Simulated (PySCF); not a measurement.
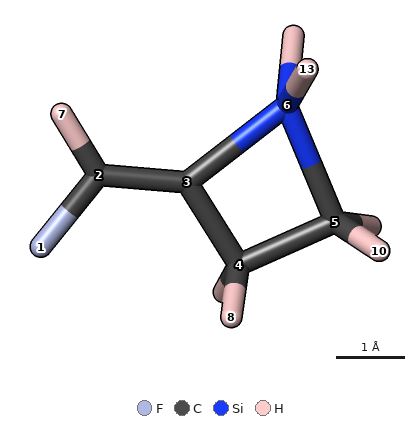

The structure as given in the input (stick view, seen at a tilt; atoms are numbered from 1 in the order of the input). Bond lengths as drawn: C–C 1.33 to 1.57 Å, C–F 1.39 Å, C–H 1.07 to 1.10 Å, C–Si 1.88 to 1.93 Å and H–Si 1.47 to 1.48 Å.

## Geometry relaxation, with input and output: C₄H₇FSi

System: C₄H₇FSi.
Method: PBE0-D3(BJ)/def2-SVP geometry optimisation, gas phase (PySCF 2.14.0).

## Input
```
{"job": {"xc": "PBE0", "basis": "def2-SVP", "d3": "d3bj", "grid": 1, "shake": 0.01, "kind": "geom"}, "charge": 0, "multiplicity": 1}
F      2.807660    -0.064810    -1.070570
C      1.783230     0.779300    -0.674740
C      0.609000     0.334250    -0.245740
C      0.189730    -1.087690    -0.091270
C     -1.260810    -0.817490     0.456350
Si    -0.986840     1.091200     0.398710
H      2.086980     1.819370    -0.758900
H      0.162260    -1.613150    -1.046540
H      0.781230    -1.653070     0.619460
H     -2.047410    -1.202670    -0.165150
H     -1.420990    -1.239000     1.464730
H     -0.896820     1.790360     1.687560
H     -1.801400     1.846490    -0.584220
```

The first line tells a small driver script what to run in PySCF; the rest is the geometry in Å.

Machine: 1 CPU thread, shared host.

Launch command:
```bash
OMP_NUM_THREADS=1 python <driver script> task.json out
```

## The program's output
```
step   0  E = -545.23868468  max force = 0.031917
step   1  E = -545.24219176  max force = 0.012585
step   2  E = -545.24108916  max force = 0.026253
step   3  E = -545.24429372  max force = 0.007695
step   4  E = -545.24468628  max force = 0.001962
step   5  E = -545.24473991  max force = 0.000714
step   6  E = -545.24475784  max force = 0.000734
step   7  E = -545.24477079  max force = 0.000722
step   8  E = -545.24477549  max force = 0.000372
optimisation converged
```

## Trajectory as extended XYZ (Å, eV, eV/Å), 9 frames, from step=0 to step=8
```
13
Properties=species:S:1:pos:R:3:forces:R:3 step=0 energy=-14836.70032
F     2.8077   -0.0648   -1.0706   -1.3889   0.9590   0.5307
C     1.7832    0.7793   -0.6747    1.2441  -0.9099  -0.4585
C     0.6090    0.3342   -0.2457    1.1664   0.7943  -0.2357
C     0.1897   -1.0877   -0.0913   -1.6412   0.4216   0.1789
C    -1.2608   -0.8175    0.4563    0.4886   0.0615   0.8828
Si   -0.9868    1.0912    0.3987    0.2865  -1.2363  -0.4470
H     2.0870    1.8194   -0.7589    0.0795   0.2250  -0.0654
H     0.1623   -1.6132   -1.0465    0.1306  -0.3049  -0.2832
H     0.7812   -1.6531    0.6195    0.4801  -0.3133   0.2672
H    -2.0474   -1.2027   -0.1651   -0.6822  -0.3015  -0.6119
H    -1.4210   -1.2390    1.4647   -0.0035   0.0928  -0.0800
H    -0.8968    1.7904    1.6876   -0.0416   0.3093   0.3674
H    -1.8014    1.8465   -0.5842   -0.1183   0.2024  -0.0453
13
Properties=species:S:1:pos:R:3:forces:R:3 step=1 energy=-14836.79575
F     2.5175   -0.2185   -1.4242    0.6472  -0.0199   0.0766
C     1.8194    0.7160   -0.7815   -0.6406  -0.0544  -0.4788
C     0.6539    0.3715   -0.2432    0.1100   0.1571   0.4449
C     0.1227   -1.0505   -0.1141   -0.2425   0.1392  -0.0671
C    -1.2696   -0.7816    0.5342   -0.1394  -0.0136  -0.0407
Si   -0.8922    1.0913    0.5393    0.0620  -0.2391  -0.1675
H     2.2437    1.7220   -0.8774    0.0147  -0.0841   0.0494
H     0.0502   -1.5588   -1.0901    0.0322  -0.0661   0.0285
H     0.7680   -1.6640    0.5365    0.0461  -0.0215  -0.0780
H    -2.1153   -1.1179   -0.0897    0.0678   0.1473   0.0553
H    -1.3983   -1.2410    1.5235    0.0394  -0.0284   0.0601
H    -0.7648    1.7861    1.8537   -0.0177   0.0317   0.0619
H    -1.7333    1.9277   -0.3748    0.0208   0.0518   0.0555
13
Properties=species:S:1:pos:R:3:forces:R:3 step=2 energy=-14836.76575
F     2.7545   -0.0592   -1.4165   -0.6823  -0.6215   0.3755
C     1.8115    0.6782   -0.8189    0.3311   1.3500  -0.1133
C     0.6534    0.3235   -0.2667    0.5192  -0.9007  -0.2728
C     0.0824   -1.0827   -0.1145   -0.0969   0.0123   0.0134
C    -1.2941   -0.7757    0.5515   -0.0201  -0.0433   0.0425
Si   -0.8697    1.0789    0.5240    0.0249  -0.0194  -0.1442
H     2.1393    1.7214   -0.8557   -0.1324   0.1775   0.0577
H    -0.0160   -1.6016   -1.0828    0.0024  -0.0323   0.0222
H     0.7266   -1.7068    0.5267   -0.0061  -0.0540  -0.0249
H    -2.1577   -1.0877   -0.0547    0.0104   0.0766  -0.0075
H    -1.4174   -1.2227    1.5490    0.0352   0.0029   0.0003
H    -0.7103    1.7841    1.8329    0.0140   0.0066   0.0067
H    -1.7005    1.9325   -0.3823    0.0005   0.0452   0.0443
13
Properties=species:S:1:pos:R:3:forces:R:3 step=3 energy=-14836.85295
F     2.6984   -0.1469   -1.2922   -0.0610   0.1178  -0.1624
C     1.7974    0.7291   -0.8363    0.1341  -0.2795   0.3957
C     0.6574    0.3285   -0.2826   -0.2463   0.0992  -0.0785
C     0.0846   -1.0796   -0.1295    0.1673   0.0254   0.0426
C    -1.2855   -0.7781    0.5515    0.0241  -0.0424   0.0673
Si   -0.8644    1.0727    0.5189   -0.0130   0.0962  -0.1512
H     2.1508    1.7638   -0.8999   -0.0441  -0.0265  -0.0782
H    -0.0238   -1.5976   -1.0972    0.0317   0.0129  -0.0038
H     0.7372   -1.7086    0.4985   -0.0026  -0.0664  -0.0136
H    -2.1565   -1.0810   -0.0464   -0.0006   0.0191  -0.0328
H    -1.3957   -1.2286    1.5494    0.0278   0.0114  -0.0234
H    -0.6948    1.7742    1.8299    0.0215  -0.0043  -0.0047
H    -1.7030    1.9343   -0.3720   -0.0387   0.0370   0.0429
13
Properties=species:S:1:pos:R:3:forces:R:3 step=4 energy=-14836.86363
F     2.6641   -0.1530   -1.3423    0.0317   0.0114   0.0556
C     1.8047    0.7172   -0.8075   -0.0066   0.0151  -0.1009
C     0.6554    0.3331   -0.2656   -0.0247  -0.0450   0.0234
C     0.0955   -1.0778   -0.1224    0.0098   0.0496   0.0314
C    -1.2815   -0.7778    0.5469   -0.0124  -0.0389   0.0164
Si   -0.8717    1.0799    0.5178    0.0059   0.0016  -0.0354
H     2.1548    1.7510   -0.8926    0.0114  -0.0087   0.0117
H     0.0020   -1.5918   -1.0935   -0.0056  -0.0026  -0.0082
H     0.7422   -1.7103    0.5093   -0.0065  -0.0100  -0.0160
H    -2.1469   -1.0814   -0.0598    0.0010   0.0044  -0.0111
H    -1.3956   -1.2301    1.5426   -0.0045   0.0108   0.0039
H    -0.7082    1.7804    1.8299    0.0031   0.0005   0.0044
H    -1.7129    1.9429   -0.3707   -0.0027   0.0116   0.0248
13
Properties=species:S:1:pos:R:3:forces:R:3 step=5 energy=-14836.86509
F     2.6803   -0.1517   -1.3225   -0.0142  -0.0006   0.0159
C     1.8043    0.7159   -0.8115    0.0216   0.0142   0.0048
C     0.6546    0.3305   -0.2700   -0.0174  -0.0282  -0.0298
C     0.0927   -1.0789   -0.1235    0.0185   0.0215   0.0347
C    -1.2835   -0.7773    0.5470   -0.0013  -0.0187   0.0107
Si   -0.8706    1.0803    0.5145   -0.0039   0.0021  -0.0367
H     2.1513    1.7506   -0.8970    0.0006   0.0015   0.0021
H    -0.0035   -1.5933   -1.0944   -0.0041   0.0033  -0.0041
H     0.7391   -1.7133    0.5063   -0.0030  -0.0120  -0.0089
H    -2.1498   -1.0796   -0.0589    0.0046   0.0006  -0.0087
H    -1.3970   -1.2275    1.5437   -0.0044   0.0087   0.0019
H    -0.7022    1.7798    1.8268    0.0087  -0.0028   0.0012
H    -1.7137    1.9467   -0.3684   -0.0056   0.0105   0.0169
13
Properties=species:S:1:pos:R:3:forces:R:3 step=6 energy=-14836.86558
F     2.6864   -0.1543   -1.3088   -0.0021  -0.0027  -0.0059
C     1.8055    0.7149   -0.8101    0.0140  -0.0051   0.0378
C     0.6538    0.3290   -0.2730   -0.0176   0.0047  -0.0335
C     0.0917   -1.0793   -0.1234    0.0132  -0.0012   0.0205
C    -1.2850   -0.7766    0.5455    0.0033  -0.0008   0.0048
Si   -0.8710    1.0812    0.5095   -0.0080   0.0006  -0.0184
H     2.1526    1.7495   -0.8959   -0.0030   0.0022  -0.0031
H    -0.0051   -1.5940   -1.0942   -0.0046   0.0032  -0.0019
H     0.7370   -1.7156    0.5057    0.0011  -0.0045  -0.0043
H    -2.1507   -1.0791   -0.0612    0.0053  -0.0040  -0.0051
H    -1.3995   -1.2240    1.5434   -0.0058   0.0060   0.0008
H    -0.6977    1.7793    1.8221    0.0080  -0.0038   0.0011
H    -1.7161    1.9515   -0.3674   -0.0038   0.0055   0.0073
13
Properties=species:S:1:pos:R:3:forces:R:3 step=7 energy=-14836.86593
F     2.6945   -0.1577   -1.2920    0.0022  -0.0033  -0.0096
C     1.8087    0.7126   -0.8047    0.0028  -0.0078   0.0371
C     0.6525    0.3276   -0.2763   -0.0045   0.0206  -0.0303
C     0.0908   -1.0799   -0.1230    0.0009  -0.0192   0.0028
C    -1.2873   -0.7755    0.5422    0.0053   0.0136  -0.0016
Si   -0.8726    1.0825    0.5022   -0.0073  -0.0010   0.0058
H     2.1550    1.7474   -0.8919   -0.0015   0.0009  -0.0029
H    -0.0064   -1.5954   -1.0935   -0.0028   0.0031   0.0012
H     0.7349   -1.7175    0.5061    0.0033   0.0039   0.0012
H    -2.1509   -1.0796   -0.0667    0.0030  -0.0063  -0.0001
H    -1.4049   -1.2183    1.5417   -0.0052   0.0008  -0.0002
H    -0.6932    1.7778    1.8157    0.0040  -0.0040   0.0001
H    -1.7192    1.9582   -0.3677   -0.0001  -0.0012  -0.0035
13
Properties=species:S:1:pos:R:3:forces:R:3 step=8 energy=-14836.86606
F     2.6990   -0.1602   -1.2812    0.0032  -0.0013  -0.0037
C     1.8115    0.7113   -0.7992    0.0000  -0.0036   0.0191
C     0.6516    0.3276   -0.2782    0.0002   0.0166  -0.0184
C     0.0905   -1.0798   -0.1230   -0.0053  -0.0165  -0.0049
C    -1.2890   -0.7746    0.5391    0.0036   0.0123  -0.0030
Si   -0.8745    1.0834    0.4975   -0.0024  -0.0013   0.0133
H     2.1583    1.7458   -0.8867    0.0001  -0.0007  -0.0010
H    -0.0063   -1.5961   -1.0932   -0.0007   0.0011   0.0015
H     0.7342   -1.7169    0.5070    0.0025   0.0055   0.0030
H    -2.1505   -1.0812   -0.0715   -0.0002  -0.0039   0.0017
H    -1.4092   -1.2147    1.5394   -0.0024  -0.0024  -0.0008
H    -0.6926    1.7761    1.8120    0.0001  -0.0019  -0.0002
H    -1.7210    1.9617   -0.3698    0.0014  -0.0039  -0.0066
```

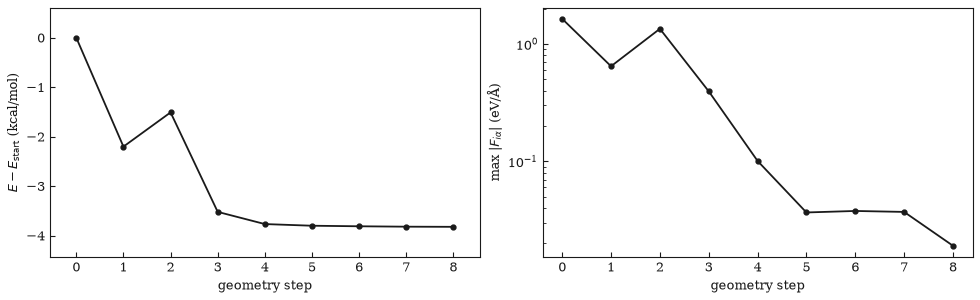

Progress of the relaxation, step by step (steps are counted from 0).

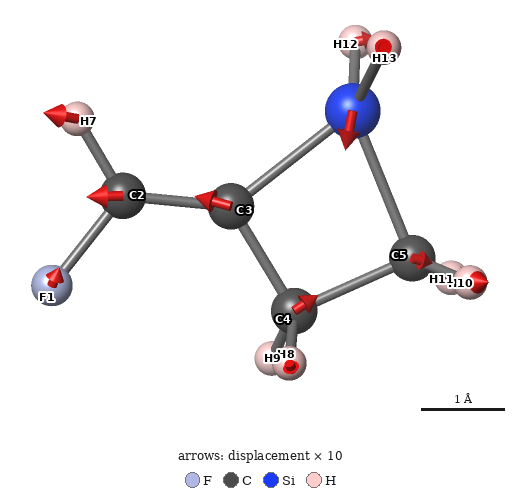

The starting structure with the displacements as red arrows, magnified 10 times (ball-and-stick view, seen on its broad side). The two geometries are laid on each other by the best rigid fit. The largest moves after the best rigid fit, 0.049 Å, are those of Si6 and H7. Largest moves by element: Si 0.049 Å, H 0.049 Å, C 0.048 Å, F 0.026 Å. Distances before and after: F1–C2 1.385 → 1.334 Å, C3–C4 1.490 → 1.523 Å, Si6–H12 1.469 → 1.497 Å, C5–H10 1.074 → 1.100 Å. Among the angles that change: C4–C3–Si6 96.3° → 91.7°, H12–Si6–H13 111.9° → 107.8°, C3–Si6–C5 74.5° → 78.0°. Over 8 geometry steps the energy falls by 3.82 kcal/mol. The largest force component goes from 1.6 to 0.019 eV/Å. (Atoms are counted from 1 in the order of the input.)

## Summary

| quantity | value |
| --- | --- |
| outcome | converged |
| total energy | −545.244775 hartree |
| dipole moment | 0.92 D |
| point group | Cs |
| wall time | 51 s |
| peak memory | 0.52 GiB |

Hardware used: one thread of Arm Neoverse V1. The machine was shared with other jobs.
